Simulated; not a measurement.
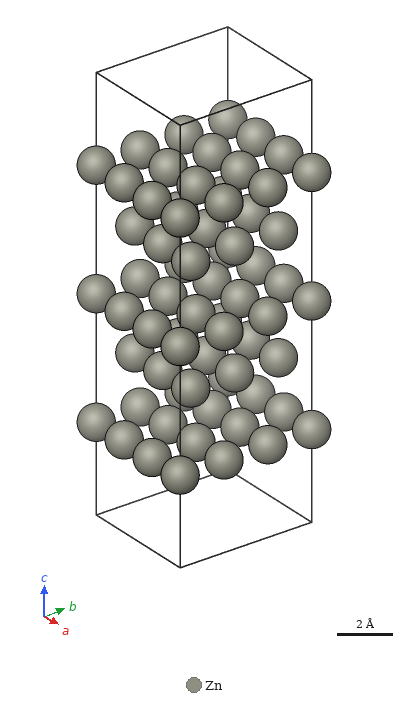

Figure 1. The structure (spheres-only view of the 3 × 3 repeat of the cell, with the vacuum cut short, seen slightly off an axis).

## Run report: Zn, single-point calculation

System: Zn (slab, 5 atoms in the cell).
Method: DFT, PBE, all-electron LAPW.

The run did not end well.

### Input
```yaml
crystal:
  lattice:
    - [2.6356265398, 0.0, 0.0]
    - [-1.3178132699, 2.2825195384, 0.0]
    - [0.0, 0.0, 26.1851]
  atoms:
    - { symbol: Zn, position: [0.0, 0.0, 0.314709548], spin: 0.2 }
    - { symbol: Zn, position: [0.3333333333, 0.6666666667, 0.4085964595], spin: 0.2 }
    - { symbol: Zn, position: [0.0, 0.0, 0.4999999996], spin: 0.2 }
    - { symbol: Zn, position: [0.3333333333, 0.6666666667, 0.5914035387], spin: 0.2 }
    - { symbol: Zn, position: [0.0, 0.0, 0.6852904539], spin: 0.2 }
  periodic: [true, true, false]
  symmetry: { detect: false }
kpoints:
  mp_grid: { grid: [16, 16, 1] }
scf:
  occupations: { method: fermi_dirac, width: 0.08 }
  lower_state_search: "off"
hamiltonian:
  xc: pbe
  pseudopotentials: { kind: all_electron, lapw: { basis_error: 0.001 } }
output:
  forces: true
  stress: true
  eigenvalues: true
magnetization:
  spin_polarized: true
```

Machine: 2 threads of Intel Xeon (Sapphire Rapids), 64 GiB of memory available, shared host.

Run as:
```bash
dft run input.yaml --threads 2 --pin off --max-ram 4096MiB --backend cpu --events-out ev --progress --plain --runs-dir out
```

### The program's output
```
Warning: crystal.periodic: the lattice vector that does not repeat stood 0.000° off the slab's normal, 26.185 Å along it as the deck builds it. The run solves the slab on a vector along the normal, 43.207 Å long, with every atom where it was (on the deck's vector they left 16.48 Å outside them, and the widest stretch free of ions among them is 2.46 Å). A fractional position that the run reports is one of the run's cell, which starts as this one, and not of the deck's: it goes into a deck with that cell's vectors. The slab on that cell runs as it stands in a deck that lists each atom with its symbol and moment, types crystal.periodic and leaves out crystal.checkpoint, crystal.saddle_side, crystal.structure_sha256, crystal.space_group, crystal.setting, crystal.reduce_to_primitive, crystal.supercell, crystal.defects and each atom's wyckoff. Where those keys changed the vectors of the plane, lay the indices of each lattice_plane and lattice_line anew on these rows. Along the normal they count this vector already. An outside_sphere can name other atoms there (type this run's as sites). In the order of the run's atom list the slab is: crystal.lattice: [[2.6356265398, 0.0, 0.0], [-1.3178132699, 2.2825195384, 0.0], [0.0, -0.0, 43.20739615816418]]; position: [0.0, 0.0, 0.19072431384592228]; position: [0.33333333330000003, 0.6666666667, 0.2476228632822118]; position: [0.0, 0.0, 0.30301640815381753]; position: [0.33333333330000003, 0.6666666667, 0.35840995241939033]; position: [0.0, 0.0, 0.4153085040980013];
crystal.periodic: the lattice vector that does not repeat stood 0.000° off the slab's normal, 26.185 Å along it as the deck builds it. The run solves the slab on a vector along the normal, 43.207 Å long, with every atom where it was (on the deck's vector they left 16.48 Å outside them, and the widest stretch free of ions among them is 2.46 Å). A fractional position that the run reports is one of the run's cell, which starts as this one, and not of the deck's: it goes into a deck with that cell's vectors. The slab on that cell runs as it stands in a deck that lists each atom with its symbol and moment, types crystal.periodic and leaves out crystal.checkpoint, crystal.saddle_side, crystal.structure_sha256, crystal.space_group, crystal.setting, crystal.reduce_to_primitive, crystal.supercell, crystal.defects and each atom's wyckoff. Where those keys changed the vectors of the plane, lay the indices of each lattice_plane and lattice_line anew on these rows. Along the normal they count this vector already. An outside_sphere can name other atoms there (type this run's as sites). In the order of the run's atom list the slab is: crystal.lattice: [[2.6356265398, 0.0, 0.0], [-1.3178132699, 2.2825195384, 0.0], [0.0, -0.0, 43.20739615816418]]; position: [0.0, 0.0, 0.19072431384592228]; position: [0.33333333330000003, 0.6666666667, 0.2476228632822118]; position: [0.0, 0.0, 0.30301640815381753]; position: [0.33333333330000003, 0.6666666667, 0.35840995241939033]; position: [0.0, 0.0, 0.4153085040980013];
LAPW: plane waves up to 8.453 Å⁻¹, error target 1.0e-3 eV per atom; small_component_spin mean_spin; Zn in spheres of 1.318 Å, 20 of its electrons in bands, Dirac shells [] (how accurate: hamiltonian.pseudopotentials.lapw.basis_error, Limitations)
Engine: dft, x86_64-unknown-linux-gnu
Pseudopotentials: kind: all_electron
Pseudopotential: Zn, LAPW, valence charge 20, lapw/all_electron/scalar/gaussian/Zn, Koelling and Harmon's equation, gaussian nucleus
Functional definition: PBE
  parameter kappa = 0.804
  parameter beta = 0.06672455060314922
  exchange = pbe_x(kappa = kappa, mu = beta*pi^2/3)
  correlation = pbe_c(beta = beta)
Crystal: 5 atoms, lattice volume = 259.930 Å³
Basis set: ecut = 272.2421326445797 eV, 2745 PW (Γ), exchange–correlation at level 2
Bands: 61, of which v1, the nominal top of the filled ones, is band 50 counted from 1 (49 counted from 0)
Symmetry: 1 space group operations
k-points: 130 of 256 (time reversal used)
Non-local potential: Zn, projectors of the file, none
Initial density: superposition of atomic densities (neutral atoms: chi_scale 0, normalization atom)
Starting moments: Σ|m| = 1 μB on 5 of 5 sites
Initial wavefunctions: plane waves of lowest kinetic energy (no species holds an atomic orbital)
Functional: x = pbe(κ = 0.804, μ = 0.2195149727645171), c = pbe(β = 0.06672455060314922)
WARN: Davidson cushion dropped: with the persistent Ritz cushion the entry's largest phase would hold 4.02 GiB against the 4.00 GiB of host memory that it is held to; no solve now takes extra bands over from the last
iter 1 solved again at ethr=2.33e-4 eV; its pass at ethr=1.00e-1 eV (dr2=2.33e-1 eV) is discarded
SCF iter   1: F=—  HF=-244365.420541 eV  |F-HF|=—  |Δ(HF+E_count)|=         —  Δρ=8.00e-3 (↑8.00e-3 ↓5.47e-3)  dr2=2.36e-1  dr2_m=3.85e-2  M=0.031 μB ∫|m|=0.047 μB  β_m=0.30  ethr=2.33e-4  ⟨swp⟩=4.6  Hψ=104393  notcnv=0
preconditioner: auto → LDOS  [metal: Δε(μ)=0.082 eV  Ē_g=11.485 eV  σ=0.080 eV  W_gap=0.24  n_scr=32 (ndim 8)  ℏωp=17.8 eV  f_vac=0.694  D(μ)=0.73/eV (n_scr^D=8)]
spin=Collinear: LDOS preconditioning applied to the charge; magnetization (m = ρ↑ − ρ↓) channel mixes plain (no charge-response kernel on spin).
SCF iter   2: F=—  HF=-244364.927646 eV  |F-HF|=—  |Δ(HF+E_count)|=   4.93e-1  Δρ=5.16e-3 (↑5.16e-3 ↓3.60e-3)  dr2=9.92e-2  dr2_m=1.94e-2  M=0.022 μB ∫|m|=0.034 μB  β_m=0.30  ethr=2.33e-4  ⟨swp⟩=3.2  Hψ=45026  notcnv=0  defer=9
SCF iter   3: F=—  HF=-244364.901329 eV  |F-HF|=—  |Δ(HF+E_count)|=   2.63e-2  Δρ=3.68e-3 (↑3.68e-3 ↓2.54e-3)  dr2=4.74e-2  dr2_m=9.75e-3  M=0.016 μB ∫|m|=0.025 μB  β_m=0.30  ethr=9.92e-5  ⟨swp⟩=2.4  Hψ=42201  notcnv=0  defer=8
iter 4 solved again at ethr=1.25e-6 eV; its pass at ethr=4.74e-5 eV (dr2=1.25e-3 eV) is discarded
SCF iter   4: F=—  HF=-244364.887991 eV  |F-HF|=—  |Δ(HF+E_count)|=   1.33e-2  Δρ=1.62e-3 (↑1.62e-3 ↓1.35e-3)  dr2=1.25e-3  dr2_m=4.90e-3  M=0.012 μB ∫|m|=0.019 μB  β_m=0.30  ethr=1.25e-6  ⟨swp⟩=2.1  Hψ=75313  notcnv=0  defer=30
SCF iter   5: F=—  HF=-244364.891043 eV  |F-HF|=—  |Δ(HF+E_count)|=   3.05e-3  Δρ=1.09e-3 (↑1.09e-3 ↓9.73e-4)  dr2=2.12e-4  dr2_m=2.47e-3  M=0.008 μB ∫|m|=0.014 μB  β_m=0.30  ethr=1.25e-6  ⟨swp⟩=3.0  Hψ=42599  notcnv=0  defer=4
```

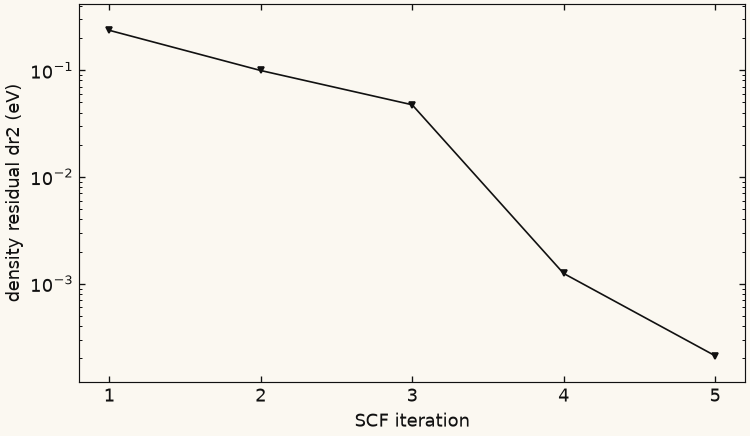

Figure 2. Convergence of the self-consistent field: density residual dr2 against the SCF iteration. The run ended after 5 iterations.

### What the run reported

```json
{"quantity": "outcome", "value": "stopped at the time limit"}
{"quantity": "wall time", "value": "7 min (CPU time 13 min)"}
{"quantity": "peak memory", "value": "3.1 GiB"}
```

Settings chosen away from the usual ones: magnetization = {"spin_polarized": true}, crystal.symmetry = {"detect": false}, scf.lower_state_search = "off". The run was cut off by its time limit, so the output is incomplete.
